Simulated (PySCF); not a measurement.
# H5OTm (Tm(H)3(H2O)): the cost of one run

The runs use PySCF 2.14.0; PBE0, Tm lcecp-1-SVP with ECP58, H def2-SVP, O def2-SVP; scalar-relativistic core potentials, no spin–orbit coupling.

1 further run of the same task is left out (for a known fault of the program).

**1. The system as given**

7 atoms, charge 0, spin multiplicity 1.

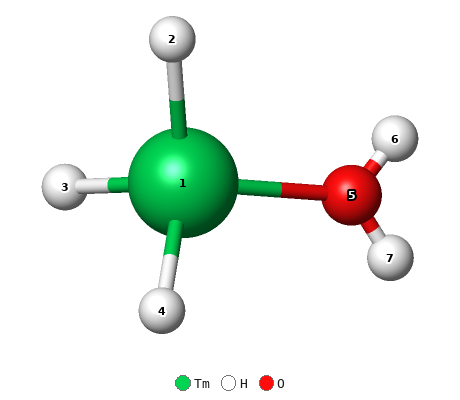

Start geometry, drawn with thulium green, hydrogen white, oxygen red; atoms are numbered from 1 in the order of the file.

Coordinates:

```
atom    x (Å)    y (Å)    z (Å)
 Tm1   0.0000   0.0000   0.0000
  H2   1.2413   1.2413   1.2413
  H3  -1.2413  -1.2413   1.2413
  H4   1.2413  -1.2413  -1.2413
  O5  -1.3914   1.3914  -1.3914
  H6  -1.7321   2.2765  -1.1876
  H7  -1.7321   1.1876  -2.2765
```

Formal oxidation states: Tm +3. Each metal's 12 4f electrons lie in its core potential, so multiplicities, spins and levels count the valence alone.

**2. SCF at the start, singlet**

File run.py (the lines that set the calculation):

```python
mol = gto.M(atom='''
Tm     0.00000     0.00000     0.00000
H      1.24130     1.24130     1.24130
H     -1.24130    -1.24130     1.24130
H      1.24130    -1.24130    -1.24130
O     -1.39140     1.39140    -1.39140
H     -1.73210     2.27650    -1.18760
H     -1.73210     1.18760    -2.27650''',
    basis={'Tm': 'lcecp-1-SVP', 'H': 'def2-SVP', 'O': 'def2-SVP'},
    ecp={'Tm': 'lcecp-1-SVP'},
    charge=0, spin=0)
mf = dft.RKS(mol, xc='PBE0')
mf.grids.atom_grid = (50, 194)  # f atoms: unpruned, at least (60, 302)
mf = mf.density_fit()  # fitting sets: Tm AutoAux, H def2-universal-JKFIT, O def2-universal-JKFIT
mf.conv_tol = 1e-08; mf.max_cycle = 55
mf.kernel(dm0)  # dm0: free metal ions and neutral atoms
```

Command:

```bash
OMP_NUM_THREADS=2 python run.py
```

What time and memory should one allow on 2 threads of Arm Neoverse V2, shared host?

About 2.4 s, with a peak of 0.45 GiB.
